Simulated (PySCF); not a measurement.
# C₆H₁₂: runs on many settings

Aim: see how C₆H₁₂ (`C/C=C(/C)CC`) answers to the choice of functional, basis, grid and SCF options.

Computed with PySCF 2.14.0, with density-fitted response routines of our own, on a single molecule in the gas phase. Atoms count from 0, in the outputs and in this text.

### 1 The starting structure

18 atoms, charge 0, multiplicity 1; geometry from: GFN2-xTB.

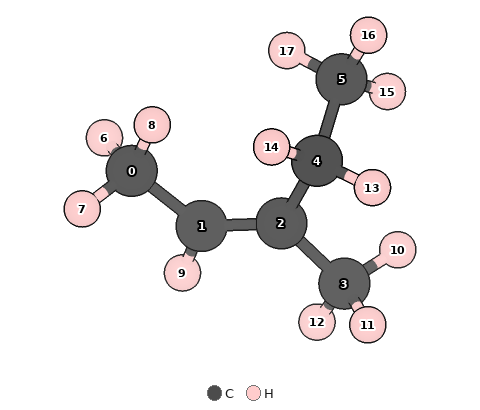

As it starts; carbon dark grey, hydrogen pink, atoms numbered.

### 2 Ultraviolet spectrum: LDA/ANO-RCC-VDZP

What the job is given:

```
{"job": {"kind": "uv", "xc": "LDA", "basis": "ANO-RCC-VDZP", "nstates": 6, "ntriplets": 0, "tda": false}, "charge": 0, "multiplicity": 1}
C     -1.874380    -0.882297    -0.899768
C     -1.262067     0.402937    -0.444980
C      0.014432     0.639202    -0.169019
C      0.472953     1.995718     0.280993
C      1.104973    -0.398174    -0.246848
C      1.200547    -1.198365     1.053455
H     -2.632628    -1.203661    -0.185140
H     -2.372018    -0.736559    -1.859235
H     -1.141965    -1.676406    -1.004758
H     -1.972498     1.214956    -0.341995
H      1.033638     1.917747     1.211675
H      1.133574     2.434401    -0.467460
H     -0.367821     2.667232     0.435487
H      2.059713     0.099868    -0.429071
H      0.924802    -1.082064    -1.077934
H      1.394192    -0.537129     1.895020
H      2.007209    -1.926023     0.995081
H      0.268584    -1.725067     1.242839
```

Level: TDDFT LDA/ANO-RCC-VDZP, vertical, gas phase, core orbitals frozen in the response.

Command:

```console
$ OMP_NUM_THREADS=1 python probes_run.py task.json out
```

This one command runs all jobs of the session in turn.

The log of the run:

```text
coarse grid: 13960 points
cycle   1  E = -233.5129304776  dE =  3.023e-01  |g| = 7.242e-01  |ddm| = 5.597e+00
cycle   2  E = -233.3119205841  dE =  2.010e-01  |g| = 1.113e+00  |ddm| = 2.470e+00
cycle   3  E = -233.6609003396  dE = -3.490e-01  |g| = 8.190e-02  |ddm| = 1.738e+00
cycle   4  E = -233.6616420508  dE = -7.417e-04  |g| = 6.364e-02  |ddm| = 1.639e-01
cycle   5  E = -233.6625939001  dE = -9.518e-04  |g| = 2.139e-02  |ddm| = 9.139e-02
cycle   6  E = -233.6627070005  dE = -1.131e-04  |g| = 6.571e-03  |ddm| = 2.895e-02
cycle   7  E = -233.6627176789  dE = -1.068e-05  |g| = 7.896e-04  |ddm| = 6.636e-03
cycle   8  E = -233.6627178423  dE = -1.635e-07  |g| = 2.489e-04  |ddm| = 1.260e-03
final grid: 131712 points
cycle   9  E = -233.6621674699  dE = -7.366e-05  |g| = 6.202e-03  |ddm| = 7.077e-02
cycle  10  E = -233.6621551072  dE =  1.236e-05  |g| = 9.139e-03  |ddm| = 1.668e-02
cycle  11  E = -233.6621773154  dE = -2.221e-05  |g| = 8.116e-04  |ddm| = 1.134e-02
cycle  12  E = -233.6621774253  dE = -1.099e-07  |g| = 5.046e-04  |ddm| = 1.420e-03
cycle  13  E = -233.6621774920  dE = -6.666e-08  |g| = 8.161e-05  |ddm| = 6.396e-04
cycle  14  E = -233.6621774936  dE = -1.678e-09  |g| = 2.466e-05  |ddm| = 1.099e-04
cycle  15  E = -233.6621774938  dE = -1.530e-10  |g| = 4.575e-06  |ddm| = 2.809e-05
converged SCF energy = -233.6621774938

Static polarisability (au): isotropic 70.980, principal 54.965 71.726 86.249

Singlet excitations
state   eV       nm        f      main configurations
  1   5.1801    239.3   0.01114   H->L 0.78, H->L+1 0.22
  2   5.7803    214.5   0.00031   H->L+2 0.98
  3   5.9732    207.6   0.03348   H->L+3 0.77, H->L+1 0.16
  4   6.2903    197.1   0.03370   H->L+4 0.76, H->L+3 0.11, H->L+1 0.10
  5   6.9667    178.0   0.24112   H->L+1 0.29, H->L+5 0.22, H->L+4 0.16
  6   7.1334    173.8   0.01182   H-1->L 0.92
```

Wall time 71 s (1 thread of AMD EPYC 7R13, shared host).

The orbitals next to the gap, with their largest atomic shares:

```csv
orbital,eV,atoms
HOMO−3,-8.43,"C3 22 %, C1 16 %, C0 15 %"
HOMO−2,-7.90,"C4 23 %, C5 18 %, H13 14 %"
HOMO−1,-7.41,"C2 18 %, C4 18 %, C1 11 %"
HOMO,-5.43,"C1 36 %, C2 31 %, C0 6 %"
LUMO,-0.34,"C1 11 %, C2 9 %, H16 9 %"
LUMO+1,-0.01,"C2 22 %, C1 21 %, H10 8 %"
LUMO+2,0.35,"H6 14 %, H7 13 %, H10 12 %"
```

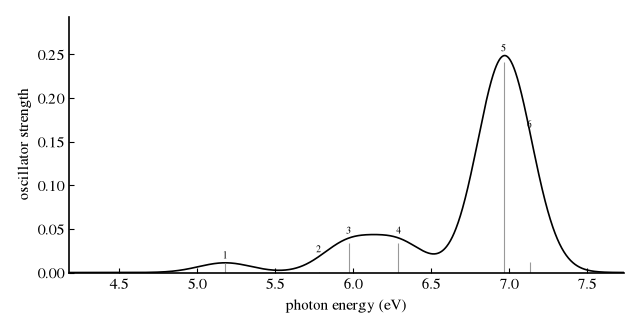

Absorption spectrum from the 6 singlet states computed; above the last one it falls off for lack of states. Lines are broadened to a width of 0.40 eV (Gaussian).

Further results of this job:

```csv
property,computed
dipole moment (D),0.18
polarisability (Å³),10.52
HOMO–LUMO gap (eV),5.08
−ε(HOMO) (eV),5.43
```

### 3 Excited states and response: LDA/def2-SVPD

Settings changed since step 2:

```diff
@@ -1,2 +1,2 @@
-{"job": {"kind": "uv", "xc": "LDA", "basis": "ANO-RCC-VDZP", "nstates": 6, "ntriplets": 0, "tda": false}, "charge": 0, "multiplicity": 1}
+{"job": {"kind": "uv", "xc": "LDA", "basis": "def2-SVPD", "nstates": 12, "ntriplets": 5, "tda": true, "scf": {"damp": 0.2}}, "charge": 0, "multiplicity": 1}
 C     -1.874380    -0.882297    -0.899768
```

With the program's defaults for keys left out, this is: TDA LDA/def2-SVPD, vertical, gas phase, core orbitals frozen in the response.

The log of the run:

```text
damping 0.20 in the first 6 cycles
final grid: 131712 points
cycle   1  E = -233.3202162961  dE =  2.405e-01  |g| = 6.730e-01  |ddm| = 9.345e+00
cycle   2  E = -233.3178008480  dE =  2.415e-03  |g| = 6.972e-01  |ddm| = 2.534e+00
cycle   3  E = -233.3043455312  dE =  1.346e-02  |g| = 7.359e-01  |ddm| = 2.998e+00
cycle   4  E = -233.2669255878  dE =  3.742e-02  |g| = 8.137e-01  |ddm| = 3.272e+00
cycle   5  E = -233.2064023724  dE =  6.052e-02  |g| = 9.484e-01  |ddm| = 3.673e+00
cycle   6  E = -232.5209442253  dE =  6.855e-01  |g| = 1.789e+00  |ddm| = 6.014e+00
cycle   7  E = -230.3247868455  dE =  2.196e+00  |g| = 3.497e+00  |ddm| = 1.103e+01
cycle   8  E = -233.3845135744  dE = -3.060e+00  |g| = 4.921e-01  |ddm| = 7.874e+00
cycle   9  E = -233.3840360076  dE =  4.776e-04  |g| = 4.991e-01  |ddm| = 1.730e+00
cycle  10  E = -233.4511079674  dE = -6.707e-02  |g| = 4.723e-02  |ddm| = 1.042e+00
cycle  11  E = -233.4515920366  dE = -4.841e-04  |g| = 2.180e-02  |ddm| = 1.367e-01
cycle  12  E = -233.4517059141  dE = -1.139e-04  |g| = 3.547e-03  |ddm| = 4.236e-02
cycle  13  E = -233.4517095034  dE = -3.589e-06  |g| = 1.065e-03  |ddm| = 1.103e-02
cycle  14  E = -233.4517098034  dE = -3.000e-07  |g| = 2.550e-04  |ddm| = 2.800e-03
cycle  15  E = -233.4517098199  dE = -1.655e-08  |g| = 4.176e-05  |ddm| = 7.315e-04
cycle  16  E = -233.4517098204  dE = -4.051e-10  |g| = 1.842e-05  |ddm| = 1.779e-04
converged SCF energy = -233.4517098204

Static polarisability (au): isotropic 78.661, principal 63.618 78.781 93.586

Singlet excitations
state   eV       nm        f      main configurations
  1   5.6364    220.0   0.01165   H->L+1 0.83, H->L 0.17
  2   6.2615    198.0   0.00137   H->L+2 0.97
  3   6.4327    192.7   0.03383   H->L+3 0.87
  4   6.6811    185.6   0.03471   H->L+4 0.89
  5   7.1453    173.5   0.24677   H->L 0.30, H->L+5 0.30, H-1->L 0.09
  6   7.3072    169.7   0.03013   H-1->L 0.88
  7   7.3223    169.3   0.11923   H->L+5 0.62, H->L 0.16
  8   7.5158    165.0   0.01521   H->L+6 0.91
  9   7.5541    164.1   0.06067   H->L+7 0.79
 10   7.6696    161.7   0.00733   H-1->L+1 0.67, H-2->L 0.31
 11   7.6968    161.1   0.02714   H-2->L 0.61, H-1->L+1 0.31
 12   7.9032    156.9   0.02510   H->L+8 0.99

Triplet excitations (Tamm-Dancoff, eV): 4.6005 5.6089 6.2253 6.4241 6.6738
```

Run time: 30 s. Hardware: 1 thread of AMD EPYC 7R13, shared host; peak memory 0.61 GiB.

Key values: HOMO -5.64 eV, LUMO -0.42 eV; lowest singlet 5.64 eV.

### 4 Nuclear shieldings: KT2/pcSseg-1

Settings changed since step 3:

```diff
@@ -1,2 +1,2 @@
-{"job": {"kind": "uv", "xc": "LDA", "basis": "def2-SVPD", "nstates": 12, "ntriplets": 5, "tda": true, "scf": {"damp": 0.2}}, "charge": 0, "multiplicity": 1}
+{"job": {"kind": "nmr", "xc": "KT2", "basis": "pcSseg-1", "pop": true, "scf": {"damp": 0.3}}, "charge": 0, "multiplicity": 1}
 C     -1.874380    -0.882297    -0.899768
```

Method: GIAO KT2/pcSseg-1 NMR shielding, non-relativistic, gas phase.

The log of the run:

```text
damping 0.30 in the first 6 cycles
final grid: 131712 points
cycle   1  E = -239.8579096054  dE =  3.301e-01  |g| = 6.010e-01  |ddm| = 3.651e+00
cycle   2  E = -239.9179459522  dE = -6.004e-02  |g| = 4.106e-01  |ddm| = 9.468e-01
cycle   3  E = -239.9401963736  dE = -2.225e-02  |g| = 2.914e-01  |ddm| = 6.936e-01
cycle   4  E = -239.9501887745  dE = -9.992e-03  |g| = 2.214e-01  |ddm| = 5.244e-01
cycle   5  E = -239.9535544106  dE = -3.366e-03  |g| = 1.921e-01  |ddm| = 4.247e-01
cycle   6  E = -239.9243396881  dE =  2.921e-02  |g| = 3.745e-01  |ddm| = 5.806e-01
cycle   7  E = -239.7743264759  dE =  1.500e-01  |g| = 8.321e-01  |ddm| = 1.168e+00
cycle   8  E = -239.9610344085  dE = -1.867e-01  |g| = 1.000e-01  |ddm| = 8.048e-01
cycle   9  E = -239.9636784235  dE = -2.644e-03  |g| = 1.486e-02  |ddm| = 1.060e-01
cycle  10  E = -239.9637355603  dE = -5.714e-05  |g| = 4.603e-03  |ddm| = 1.834e-02
cycle  11  E = -239.9637408121  dE = -5.252e-06  |g| = 9.489e-04  |ddm| = 4.544e-03
cycle  12  E = -239.9637410379  dE = -2.258e-07  |g| = 1.201e-04  |ddm| = 1.159e-03
cycle  13  E = -239.9637410408  dE = -2.876e-09  |g| = 5.612e-05  |ddm| = 1.997e-04
cycle  14  E = -239.9637410416  dE = -7.951e-10  |g| = 1.484e-05  |ddm| = 6.932e-05
converged SCF energy = -239.9637410416

GIAO shielding tensors (ppm)
atom      isotropic    diamagn.    paramagn.     s11        s22        s33       span
  0 C      168.466     250.557     -82.091    152.579    168.531    184.288     31.709
  1 C       67.653     256.164    -188.510    -22.524     85.988    139.496    162.019
  2 C       49.050     261.838    -212.788    -52.364     47.504    152.010    204.374
  3 C      157.959     248.678     -90.719    133.146    154.910    185.821     52.675
  4 C      156.182     249.680     -93.499    141.402    158.901    168.241     26.839
  5 C      169.172     248.747     -79.575    151.838    170.678    185.002     33.164
  6 H       29.863      29.638       0.226     26.184     27.461     35.946      9.763
  7 H       29.911      28.655       1.256     25.749     27.407     36.577     10.828
  8 H       29.756      33.024      -3.269     25.503     31.126     32.638      7.135
  9 H       26.233      33.999      -7.767     23.381     26.063     29.253      5.872
 10 H       29.597      30.795      -1.197     25.529     29.032     34.230      8.701
 11 H       29.722      29.578       0.143     26.218     27.552     35.395      9.176
 12 H       30.063      30.983      -0.920     26.420     28.836     34.934      8.513
 13 H       29.952      32.009      -2.057     26.092     29.039     34.727      8.635
 14 H       28.944      32.874      -3.931     25.404     28.304     33.124      7.720
 15 H       30.553      31.147      -0.594     26.328     29.653     35.678      9.350
 16 H       30.531      29.121       1.410     26.401     27.487     37.705     11.304
 17 H       30.799      32.017      -1.218     26.263     30.548     35.586      9.323
```

Wall time 33 s (1 thread of AMD EPYC 7R13, shared host); peak memory 0.54 GiB.

The references, computed at this level on geometries of the same kind, shield at (ppm): 1H TMS 31.62, 13C TMS 185.6. Their shielding less the atom's gives the shift. The references are single molecules in the gas phase. Atoms listed in one row are averaged.

```csv
atoms,environment,σ (ppm),δ (ppm)
C2,fully substituted alkene carbon,49.0,136.5
C1,alkene CH,67.7,117.9
C4,allylic sp3 CH2,156.2,29.4
C3,allylic methyl carbon,158.0,27.6
C0,allylic methyl carbon,168.5,17.1
C5,methyl carbon,169.2,16.4
H9,hydrogen on an alkene CH,26.23,5.39
"H13, H14",hydrogen on an allylic sp3 CH2,29.45,2.17
"H10, H11, H12",hydrogen on an allylic methyl carbon,29.79,1.83
"H6, H7, H8",hydrogen on an allylic methyl carbon,29.84,1.78
"H15, H16, H17",hydrogen on a methyl carbon,30.63,1.00
```

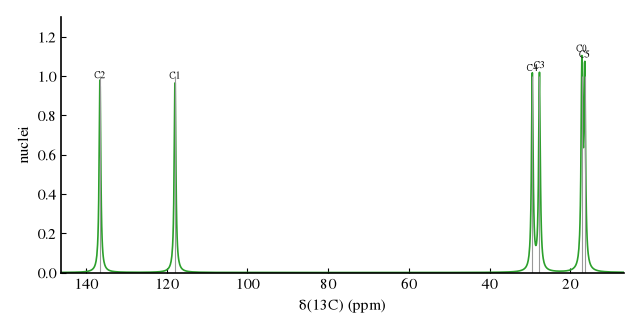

13C lines at the computed shifts, without couplings. Lines are broadened to a width of 0.48 ppm (Lorentzian).

Charges from the same density, by scheme (e):

```csv
atoms,Mulliken,IAO,Hirshfeld,ESP fit
C0,-0.14,-0.42,-0.10,-0.48
C1,-0.14,-0.17,-0.06,-0.02
C2,-0.42,0.00,0.00,-0.09
C3,-0.09,-0.41,-0.10,-0.55
C4,-0.15,-0.26,-0.06,0.14
C5,-0.21,-0.40,-0.10,-0.29
```

ESP fit charges:

C0 -0.48; C1 -0.02; C2 -0.09; C3 -0.55; C4 0.14; C5 -0.29; H6 0.14; H7 0.13; H8 0.16; H9 0.11; H10 0.18; H11 0.16; H12 0.15; H13 0.03; H14 0.00; H15 0.09; H16 0.07; H17 0.08

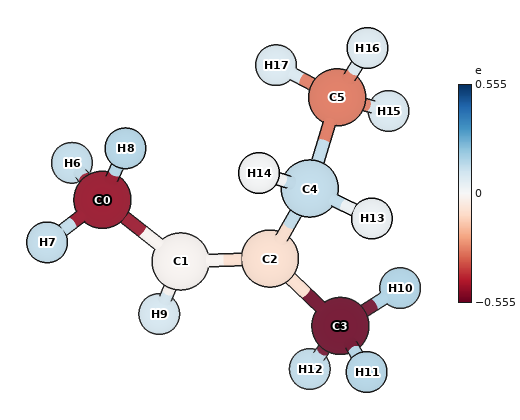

ESP fit charges, as colours on the atoms.

Mayer bond orders: C0–C1 1.11, C1–C2 1.88, C2–C3 1.09, C2–C4 1.05, C4–C5 1.06.

### 5 Nuclear shieldings: PBE0/def2-SVPD

Settings changed since step 4:

```diff
@@ -1,2 +1,2 @@
-{"job": {"kind": "nmr", "xc": "KT2", "basis": "pcSseg-1", "pop": true, "scf": {"damp": 0.3}}, "charge": 0, "multiplicity": 1}
+{"job": {"kind": "nmr", "xc": "PBE0", "basis": "def2-SVPD", "pop": true, "scf": {"level_shift": 0.1}}, "charge": 0, "multiplicity": 1}
 C     -1.874380    -0.882297    -0.899768
```

With the program's defaults for keys left out, this is: GIAO PBE0/def2-SVPD NMR shielding, non-relativistic, gas phase.

The log of the run:

```text
final grid: 131712 points
cycle   1  E = -235.3689773253  dE =  3.825e-01  |g| = 3.110e-01  |ddm| = 7.106e+00
cycle   2  E = -235.3821740548  dE = -1.320e-02  |g| = 2.427e-01  |ddm| = 1.275e+00
cycle   3  E = -235.3976401433  dE = -1.547e-02  |g| = 1.814e-02  |ddm| = 5.817e-01
cycle   4  E = -235.3977375414  dE = -9.740e-05  |g| = 7.267e-03  |ddm| = 7.408e-02
cycle   5  E = -235.3977500099  dE = -1.247e-05  |g| = 1.904e-03  |ddm| = 2.234e-02
cycle   6  E = -235.3977508846  dE = -8.747e-07  |g| = 5.788e-04  |ddm| = 5.877e-03
cycle   7  E = -235.3977509622  dE = -7.759e-08  |g| = 2.096e-04  |ddm| = 2.070e-03
cycle   8  E = -235.3977509735  dE = -1.133e-08  |g| = 3.989e-05  |ddm| = 6.173e-04
cycle   9  E = -235.3977509740  dE = -4.922e-10  |g| = 1.122e-05  |ddm| = 2.077e-04
level shift removed, Fock matrix diagonalised once more
converged SCF energy = -235.3977509740

GIAO shielding tensors (ppm)
atom      isotropic    diamagn.    paramagn.     s11        s22        s33       span
  0 C      180.532     280.626    -100.094    167.709    180.463    193.424     25.715
  1 C       76.180     297.528    -221.348    -18.016     92.952    153.605    171.621
  2 C       57.580     288.773    -231.193    -48.490     54.904    166.327    214.818
  3 C      169.625     279.148    -109.523    145.572    168.259    195.043     49.470
  4 C      167.899     279.663    -111.764    156.094    167.786    179.817     23.724
  5 C      181.147     260.497     -79.350    165.266    184.659    193.517     28.251
  6 H       30.218      28.394       1.825     26.653     27.668     36.333      9.680
  7 H       30.244      25.327       4.918     26.247     27.614     36.873     10.626
  8 H       29.949      45.115     -15.166     25.544     31.362     32.942      7.398
  9 H       26.300      43.224     -16.924     23.540     25.572     29.789      6.249
 10 H       29.904      35.058      -5.154     25.871     29.466     34.375      8.504
 11 H       30.080      29.269       0.810     26.675     27.973     35.591      8.916
 12 H       30.222      29.788       0.434     26.276     29.247     35.142      8.867
 13 H       30.221      35.513      -5.292     26.301     29.228     35.134      8.833
 14 H       29.292      40.142     -10.850     25.748     28.510     33.618      7.870
 15 H       30.782      34.170      -3.387     26.318     29.860     36.170      9.852
 16 H       30.798      26.505       4.293     26.611     27.767     38.016     11.405
 17 H       30.961      37.337      -6.377     26.213     30.714     35.954      9.741
```

Wall time 31 s (1 thread of AMD EPYC 7R13, shared host); peak memory 0.83 GiB.

Key values: δ C2 136.6, C1 118.0, C4 26.2, C3 24.5, H9 5.58, H13 2.12 ppm (means over like atoms).

(Continued in part 2 of 2.)
